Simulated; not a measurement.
# Ca3Mn: one candidate structure, part 2 of 3

Where does Ca3Mn go from the start given, A15 type (Pm-3n, No. 223)?

DFT PBE, scalar-relativistic, plane waves, PAW. Earlier steps stand in the parts before.

### 3 Coarse relaxation

Input file input.yaml:

```yaml
crystal:
  lattice:
    - [5.8717424026, 0.0, 0.0]
    - [0.0, 5.8717424026, 0.0]
    - [0.0, 0.0, 5.8717424026]
  atoms:
    - { symbol: Ca, position: [0.0, 0.5, 0.25] }
    - { symbol: Ca, position: [0.0, 0.5, 0.75] }
    - { symbol: Ca, position: [0.25, 0.0, 0.5] }
    - { symbol: Ca, position: [0.75, 0.0, 0.5] }
    - { symbol: Ca, position: [0.5, 0.75, 0.0] }
    - { symbol: Ca, position: [0.5, 0.25, 0.0] }
    - { symbol: Mn, position: [0.0, 0.0, 0.0], spin: 4.44 }
    - { symbol: Mn, position: [0.5, 0.5, 0.5], spin: 4.44 }
basis:
  ecutwfc: 420
kpoints:
  mp_grid: { grid: [4, 4, 4] }
hamiltonian:
  xc: pbe
scf:
  occupations: { method: gaussian, width: 0.1 }
  lower_state_search: "off"
output:
  forces: true
  stress: true
  eigenvalues: true
  populations: true
magnetization:
  spin_polarized: true
relax:
  adjacent_minimum: "off"
  f_tol: 0.04
  max_steps: 70
  cell: { stress_tol: 0.4 }
```

The run is started by

```console
> dft run input.yaml --threads 1 --pin off --max-ram 2560MiB --backend cpu --events-out ev --progress --plain --runs-dir out
```

Log:

```text
Warning: RAYON_NUM_THREADS=1 ignored (pool sized by the plan → 1); use --threads N
Engine: dft, x86_64-unknown-linux-gnu
Pseudopotentials: kind: paw
Pseudopotential: Ca, paw, valence charge 10, recommended cutoff 420 eV (normal), Ca.paw
Pseudopotential: Mn, paw, valence charge 15, recommended cutoff 420 eV (normal), Mn.paw
Functional definition: PBE
  parameter kappa = 0.804
  parameter beta = 0.06672455060314922
  exchange = pbe_x(kappa = kappa, mu = beta*pi^2/3)
  correlation = pbe_c(beta = beta)
Crystal: 8 atoms, lattice volume = 202.442 Å³
Basis set: ecut = 420 eV, 3911 PW (Γ), exchange–correlation on 80×80×80 points (8 copies of the dense FFT grid, shifted against one another)
Bands: 60, of which v1, the nominal top of the filled ones, is band 45 counted from 1 (44 counted from 0)
Symmetry: 48 space group operations
Space group: Pm-3n (ITA 223), of the structure as read, at distance tolerance 5.9e-5 Å
Magnetic group: BNS 223.104 (UNI 1606), of the structure as read, at distance tolerance 5.9e-5 Å
k-points: 10 of 64
Non-local potential: Ca, projectors of the file, l = 0: 3, l = 1: 2, l = 2: 2
Non-local potential: Mn, projectors of the file, l = 0: 3, l = 1: 2, l = 2: 3, l = 3: 1
PAW form: soft (Blöchl's): semilocal exchange-correlation on the pseudo side does not see the compensation charge
PAW one-centre angular grid: Ca, 110 points (default); XC on 64 Gauss nodes
PAW one-centre angular grid: Mn, 590 points (default); XC on 64 Gauss nodes
Initial density: superposition of atomic densities (chi_scale 0.1, normalization cell, long waves kept (reshape's long-wave potential 0.00 eV rms))
Starting moments: Σ|m| = 8.88 μB on 2 of 8 sites
Initial wavefunctions: pseudopotential atomic-orbital guess
Functional: x = pbe(κ = 0.804, μ = 0.2195149727645171), c = pbe(β = 0.06672455060314922)
SCF iter   1: F=—  HF=-18695.004399 eV  |F-HF|=—  |Δ(HF+E_count)|=         —  Δρ=3.61e-2 (↑3.61e-2 ↓2.03e-2)  dr2=9.97e0  dr2_m=2.00e-1  M=9.185 μB ∫|m|=9.924 μB  β_m=0.30  ethr=3.10e-3  ⟨swp⟩=11.6  Hψ=5766  notcnv=0
preconditioner: auto → Kerker (q_TF=auto, 2.383 Å⁻¹)  [metal: Δε(μ)=0.002 eV  Ē_g=2.974 eV  σ=0.100 eV  W_gap=0.01  n_scr=32 (ndim 8)  ℏωp=13.3 eV  f_vac=0.000  D(μ)=13.04/eV (n_scr^D=146)]
spin=Collinear: Kerker preconditioning applied to the charge; magnetization (m = ρ↑ − ρ↓) channel mixes plain (no charge-response kernel on spin).
SCF iter   2: F=—  HF=-18694.002038 eV  |F-HF|=—  |Δ(HF+E_count)|=    1.00e0  Δρ=2.38e-2 (↑9.10e-3 ↓2.38e-2)  dr2=1.16e0  dr2_m=2.00e-1  M=7.473 μB ∫|m|=9.284 μB  β_m=0.30  ethr=3.10e-3  ⟨swp⟩=3.1  Hψ=1946  notcnv=0  defer=106
Mixer restart at iter 2: flushing history
spin-set hold released at iteration 2 (the charge has settled, or the pull on large starting moments outlasts its swing): the magnetisation degrees of freedom join the quasi-Newton model from the next iteration; the mixer history was flushed
SCF iter   3: F=—  HF=-18693.983649 eV  |F-HF|=—  |Δ(HF+E_count)|=   1.84e-2  Δρ=1.04e-2 (↑1.04e-2 ↓7.05e-3)  dr2=9.43e-1  dr2_m=3.15e-2  M=8.406 μB ∫|m|=10.010 μB  β_m=0.28  ethr=1.28e-3  ⟨swp⟩=2.5  Hψ=1663  notcnv=0  defer=107
SCF iter   4: F=—  HF=-18693.942836 eV  |F-HF|=—  |Δ(HF+E_count)|=   4.08e-2  Δρ=9.78e-3 (↑5.25e-3 ↓9.78e-3)  dr2=1.19e-1  dr2_m=7.06e-2  M=7.754 μB ∫|m|=9.735 μB  β_m=0.46  ethr=1.05e-3  ⟨swp⟩=2.7  Hψ=1552  notcnv=0  defer=98
SCF iter   5: F=—  HF=-18694.031801 eV  |F-HF|=—  |Δ(HF+E_count)|=   8.90e-2  Δρ=9.36e-3 (↑2.46e-3 ↓9.36e-3)  dr2=1.77e-1  dr2_m=4.12e-2  M=7.392 μB ∫|m|=9.760 μB  β_m=0.65  ethr=1.32e-4  ⟨swp⟩=2.3  Hψ=1805  notcnv=0  defer=88
SCF iter   6: F=—  HF=-18694.055042 eV  |F-HF|=—  |Δ(HF+E_count)|=   2.32e-2  Δρ=1.84e-3 (↑8.70e-4 ↓1.84e-3)  dr2=1.44e-2  dr2_m=9.07e-4  M=7.474 μB ∫|m|=10.104 μB  β_m=0.64  ethr=1.32e-4  ⟨swp⟩=2.0  Hψ=1582  notcnv=0  defer=88
SCF iter   7: F=—  HF=-18694.056309 eV  |F-HF|=—  |Δ(HF+E_count)|=   1.27e-3  Δρ=1.18e-3 (↑4.93e-4 ↓1.18e-3)  dr2=5.32e-3  dr2_m=4.15e-4  M=7.432 μB ∫|m|=10.115 μB  β_m=0.82  ethr=1.60e-5  ⟨swp⟩=1.3  Hψ=1140  notcnv=0  defer=88
SCF iter   8: F=—  HF=-18694.057250 eV  |F-HF|=—  |Δ(HF+E_count)|=   9.41e-4  Δρ=3.46e-4 (↑1.44e-4 ↓3.46e-4)  dr2=3.49e-4  dr2_m=4.44e-5  M=7.354 μB ∫|m|=10.115 μB  β_m=0.91  ethr=5.91e-6  ⟨swp⟩=2.0  Hψ=1391  notcnv=0  defer=88
SCF iter   9: F=—  HF=-18694.057474 eV  |F-HF|=—  |Δ(HF+E_count)|=   2.24e-4  Δρ=2.30e-4 (↑5.45e-5 ↓2.30e-4)  dr2=1.11e-4  dr2_m=2.59e-5  M=7.331 μB ∫|m|=10.129 μB  β_m=0.95  ethr=3.88e-7  ⟨swp⟩=2.1  Hψ=1519  notcnv=0  defer=88
SCF iter  10: F=—  HF=-18694.057486 eV  |F-HF|=—  |Δ(HF+E_count)|=   1.21e-5  Δρ=1.24e-4 (↑6.11e-5 ↓1.24e-4)  dr2=1.72e-5  dr2_m=1.41e-5  M=7.315 μB ∫|m|=10.132 μB  β_m=0.98  ethr=1.23e-7  ⟨swp⟩=2.0  Hψ=1705  notcnv=0  defer=88
SCF iter  11: F=—  HF=-18694.057514 eV  |F-HF|=—  |Δ(HF+E_count)|=   2.79e-5  Δρ=2.50e-4 (↑7.16e-5 ↓2.50e-4)  dr2=2.14e-4  dr2_m=2.14e-5  M=7.296 μB ∫|m|=10.121 μB  β_m=0.98  ethr=1.91e-8  ⟨swp⟩=2.0  Hψ=1822  notcnv=0  defer=88
SCF iter  12: F=—  HF=-18694.057513 eV  |F-HF|=—  |Δ(HF+E_count)|=   9.32e-7  Δρ=5.88e-5 (↑1.79e-5 ↓5.88e-5)  dr2=1.31e-5  dr2_m=1.21e-6  M=7.290 μB ∫|m|=10.118 μB  β_m=0.99  ethr=1.91e-8  ⟨swp⟩=2.1  Hψ=2068  notcnv=0  defer=88
SCF iter  13: F=—  HF=-18694.057513 eV  |F-HF|=—  |Δ(HF+E_count)|=   9.30e-8  Δρ=1.72e-5 (↑8.37e-6 ↓1.72e-5)  dr2=1.30e-6  dr2_m=8.55e-8  M=7.290 μB ∫|m|=10.118 μB  β_m=0.90  ethr=1.46e-8  ⟨swp⟩=2.0  Hψ=1303  notcnv=0  defer=88
SCF iter  14: F=-18694.057513 eV  HF=-18694.057513 eV  |F-HF|=1.67e-10  |Δ(HF+E_count)|=   3.19e-8  Δρ=2.86e-6 (↑1.74e-6 ↓2.86e-6)  dr2=1.72e-8  dr2_m=6.84e-9  M=7.289 μB ∫|m|=10.118 μB  ethr=1.11e-10  ⟨swp⟩=9.9  Hψ=4969  notcnv=0
SCF 1 converged in 14 iterations: F = -18694.057513 eV  dr2 = 1.72e-8
relax step   1: F+E_penalty+E_count = -18694.05751293 eV  Δ(F+E_penalty+E_count) = +0.000e0 eV  max|allowed force component| = 1.044e-17 eV/Å  Δτ_max = 0.0000 Å  P = +9.290 GPa  Ω = 202.442 Å³  (14 SCF iters, dr2 threshold 1.00e-7 eV, accepted)
[... 21 lines left out ...]
relax step   2: F+E_penalty+E_count = -18695.26315472 eV  Δ(F+E_penalty+E_count) = -1.206e0 eV  max|allowed force component| = 7.499e-18 eV/Å  Δτ_max = 0.0000 Å  P = +3.615 GPa  Ω = 233.516 Å³  energy of the carried Pulay correction = -2.566e-3 eV  (12 SCF iters, dr2 threshold 8.00e-7 eV, accepted)
[... 17 lines left out ...]
relax step   3: F+E_penalty+E_count = -18695.58244918 eV  Δ(F+E_penalty+E_count) = -3.193e-1 eV  max|allowed force component| = 6.415e-18 eV/Å  Δτ_max = 0.0000 Å  P = +0.660 GPa  Ω = 258.739 Å³  energy of the carried Pulay correction = -4.396e-3 eV  (11 SCF iters, dr2 threshold 8.00e-7 eV, accepted)
[... 15 lines left out ...]
relax step   4: F+E_penalty+E_count = -18695.59668452 eV  Δ(F+E_penalty+E_count) = -1.424e-2 eV  max|allowed force component| = 5.114e-18 eV/Å  Δτ_max = 0.0000 Å  P = +0.087 GPa  Ω = 265.125 Å³  energy of the carried Pulay correction = -4.829e-3 eV  (9 SCF iters, dr2 threshold 8.00e-7 eV, accepted)
[... 13 lines left out ...]
relax step   5: F+E_penalty+E_count = -18695.61617381 eV  Δ(F+E_penalty+E_count) = -1.949e-2 eV  max|allowed force component| = 1.303e-17 eV/Å  Δτ_max = 0.0000 Å  P = +0.242 GPa  Ω = 265.125 Å³  stress off target by 2.42e-1 GPa  SCF on the basis re-selected at this cell (its energy is not comparable with the rows above)  (7 SCF iters)
basis re-selected at this cell: Δ(F+E_penalty+E_count) = -1.949e-2 eV, ΔP = +0.155 GPa vs the last step (what re-selecting the basis moved, of the pressure what is left beyond the Pulay correction that the steps carried, after the strain that the cell walked since its last selection, with what the two solves' SCF thresholds leave and, on support functions, any second-order correction that the steps lacked; it is no measure of the basis error at this ecutwfc). The dense FFT grid was sized anew with the basis: this SCF ran on 45×45×45 points, the steps before it on 40×40×40, so part of this shift can come from that change (see relax.cell in the input reference). This SCF's stress stands 2.42e-1 GPa from its target on what of the cell is left free (relax.cell.stress_tol is 4.00e-1 GPa) and its largest allowed force component is 1.30e-17 eV/Å (relax.f_tol is 4.00e-2 eV/Å): within both
SCF converged after 7 iterations
Magnetization: 8.3023 μB (49.1511 up, 40.8489 down)
Absolute magnetization: 10.8665 μB (∫|ρ↑−ρ↓|, with the PAW one-centre terms)
Spin contamination: 1.4711 ħ² per cell (⟨S²⟩ above its minimum at these occupations)
Per-site moments (μB) at R_I (Å): [(-0.06892276001248698, 1.3249845238950164), (-0.06892276001248704, 1.3249845238950164), (-0.06892276001248694, 1.3249845238950169), (-0.06892276001248779, 1.3249845238950169), (-0.06892276001248784, 1.3249845238950164), (-0.06892276001248789, 1.3249845238950164), (4.519292350928801, 1.4813777322822257), (4.519292350928801, 1.481377732282226)]
Free energy (F): -18695.616174 eV
Harris-Foulkes:  -18695.616174 eV  (|F-HF|=2.04e-9)
Internal energy: -18695.549210 eV  (E = F + TS)
E sigma→0 (E₀):  -18695.582692 eV
Entropy (-TS):   -0.066964 eV (-8.370 meV/atom)
Fermi energy:    6.498395 eV
--- Per-component energies (eV) ---
  E_band       = -1693.059937
  E_kinetic    = 2253.100611
  E_local      = -10213.664213  (includes V_loc(G=0)·N_el)
  E_nonlocal   = 884.158054
  E_hartree    = 3841.993531
  E_xc         = -1037.910305
  E_vxc        = -1300.733017  (∫ρ·V_xc dr)
  E_paw        = -7760.144961  (= ΣΔE_a)
  E_vpaw       = -999.902398  (= ΣTr[D̂ρ^β])
  E_aug_tail   = -0.000060  (compensation charges beyond the density's cutoff)
  E_ewald      = -6663.081867
  E_smearing   = -0.066964  (= −TS)
  E_closure    = -0.000000  (closes the sum)
  Σ components = -18695.616174   (vs F -18695.616174, Δ=0.00e0)
--- Forces (eV/Å), atoms counted from 1 ---
  atom   1  Ca     0.00000000     0.00000000     0.00000000
  atom   2  Ca    -0.00000000    -0.00000000     0.00000000
  atom   3  Ca    -0.00000000    -0.00000000     0.00000000
  atom   4  Ca    -0.00000000     0.00000000    -0.00000000
  atom   5  Ca    -0.00000000     0.00000000    -0.00000000
  atom   6  Ca     0.00000000    -0.00000000     0.00000000
  atom   7  Mn     0.00000000    -0.00000000     0.00000000
  atom   8  Mn    -0.00000000     0.00000000    -0.00000000
  max |Σ_I F_I| component: 4.63e-18 eV/Å
--- Stress (GPa, compression-positive) ---
        0.242027       0.000000       0.000000
        0.000000       0.242027      -0.000000
        0.000000      -0.000000       0.242027
  P = ⅓ Tr σ = 0.2420 GPa (2.420 kbar)
--- Band table (eV; the first three rows and the last of 20) ---
  k-point 0 ↑: bands = ["-75.4770", "-75.4770", "-44.2057", "-44.2057", "-44.2057", "-44.2057", "-44.2057", "-44.2057", "-35.2437", "-35.2312", "-35.2312", "-35.1833", "-35.1833", "-35.1833", "-16.5621", "-16.5621", "-16.5257", "-16.2447", "-16.2447", "-16.2447", "-16.1584", "-16.1584", "-16.1584", "-16.1579", "-16.1579", "-16.1579", "-16.1330", "-16.1330", "-16.1330", "-16.0872", "-16.0872", "-16.0872", "1.6396", "3.2595", "3.2595", "3.3779", "3.3779", "3.3798", "3.3798", "3.3798", "3.4644", "3.4644", "3.4644", "3.7164", "5.5325", "5.5325", "5.5325", "6.1185", "6.1185", "6.5581", "6.5581", "6.5581", "6.9759", "6.9759", "6.9759", "7.2710", "8.0727", "8.1874", "8.1874", "8.1874"]
[... 3 lines left out ...]
--- Relaxed structure (4 steps of the walk, 4 accepted, 1 SCFs on fresh bases) ---
  F+E_penalty+E_count = -18695.61617381 eV   max|allowed force component| = 1.303e-17 eV/Å   (the final SCF, on the basis selected at the relaxed cell)
  cell:  # Å, volume = 265.1249 Å³
    - [6.424167388581901, 3.851859888774471e-33, 3.723464559148656e-33]
    - [3.851859888774471e-33, 6.424167388581899, -5.135813185032629e-34]
    - [3.59506922952284e-33, -3.851859888774472e-34, 6.424167388581899]
  atoms:
    - { symbol: Ca, position: [1.1414460133623415e-35, 0.5, 0.25] }
    - { symbol: Ca, position: [2.0981119033104553e-35, 0.5, 0.7500000000000001] }
    - { symbol: Ca, position: [0.24999999999999997, -1.1178897173835727e-34, 0.5] }
    - { symbol: Ca, position: [0.75, -1.0324731200667764e-34, 0.5] }
    - { symbol: Ca, position: [0.49999999999999994, 0.7500000000000001, 8.093222595766491e-36] }
    - { symbol: Ca, position: [0.49999999999999994, 0.25, 8.093222595766449e-36] }
    - { symbol: Mn, position: [-1.2192084827789568e-34, 1.7360923404638864e-35, 2.005154622011795e-35] }
    - { symbol: Mn, position: [0.49999999999999994, 0.5, 0.5] }
--- Löwdin populations: 8 sites ---
  site symbol       q [e]    m [muB]
     0     Ca      9.3320    -0.0586
     1     Ca      9.3320    -0.0586
     2     Ca      9.3320    -0.0586
     3     Ca      9.3320    -0.0586
     4     Ca      9.3320    -0.0586
     5     Ca      9.3320    -0.0586
     6     Mn     15.0113     4.4244
     7     Mn     15.0113     4.4244
  spilling = 0.044283 (of n_electrons = 90.000000)
```

Run time: 57 s. Hardware: 1 thread of Intel Xeon 6975P-C (Granite Rapids), shared host; peak memory 0.7 GiB.

The steps of the relaxation:

```
step  energy from step 1 (eV/cell)  largest force component (eV/Å)  pressure (GPa)  volume (Å³)
   1                        0.0000                          0.0000            9.29       202.44
   2                       -1.2056                          0.0000            3.62       233.52
   3                       -1.5249                          0.0000            0.66       258.74
   4                       -1.5392                          0.0000            0.09       265.12
   5                       -1.5587                          0.0000            0.24       265.12
```

Step 1 is the start. Step 5 repeats the geometry before it on a plane-wave basis chosen anew for that cell, so its energy need not be comparable with the rows above.

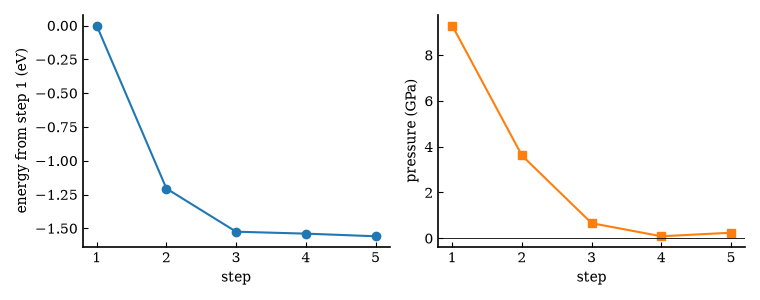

Energy and pressure along the relaxation.

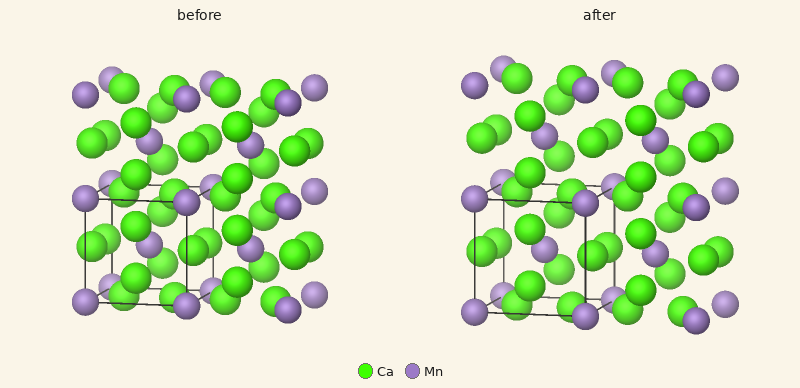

Before and after, at one scale.

|  | before | after | change |
| --- | --- | --- | --- |
| a (Å) | 5.872 | 6.424 | +9.4 % |
| b (Å) | 5.872 | 6.424 | +9.4 % |
| c (Å) | 5.872 | 6.424 | +9.4 % |
| volume (Å³/atom) | 25.31 | 33.14 | +31.0 % |
| shortest distance (Å) | 2.936 | 3.212 | +9.4 % |
| space group (0.01 Å) | Pm-3n | Pm-3n | same |

The run keeps the 48 symmetry operations of the start, so it could not have lowered the symmetry.

By site:

| atom | moment in the atom's sphere (μB) | Löwdin electrons |
| --- | --- | --- |
| Ca1 | -0.07 | 9.33 |
| Ca2 | -0.07 | 9.33 |
| Ca3 | -0.07 | 9.33 |
| Ca4 | -0.07 | 9.33 |
| Ca5 | -0.07 | 9.33 |
| Ca6 | -0.07 | 9.33 |
| Mn7 | 4.52 | 15.01 |
| Mn8 | 4.52 | 15.01 |

The Löwdin counts miss 3.99 of the 90 electrons, which the atomic orbitals do not span, so they are no charges.

(Continued in part 3 of 3.)
